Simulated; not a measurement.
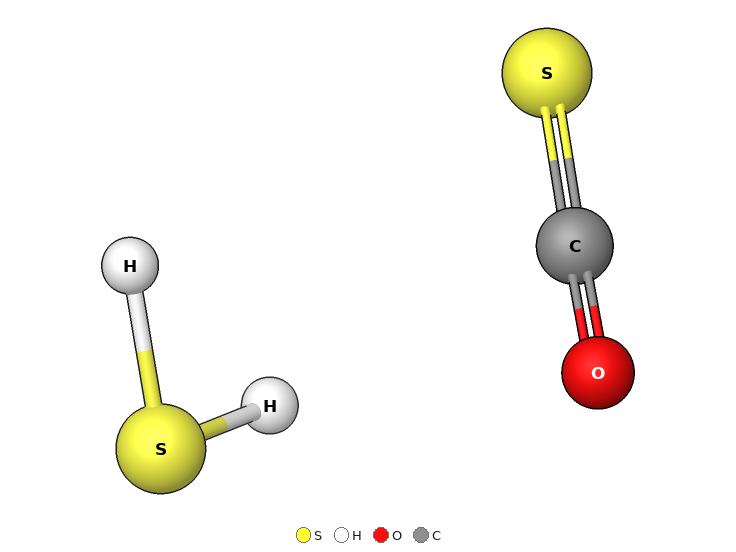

The computed structure is the end point of a PBE-D4/def2-SVP optimisation. No frequency run is at hand to confirm it as a minimum. Properties computed with RKS PBE-D4/def2-SVP.

### What is the dipole moment?

1.58 D.

The run behind this (6 atoms in its input) took 8 s of wall time on 4 threads of Intel Xeon Platinum 8259CL. The host was shared with other jobs. The program was a development build.
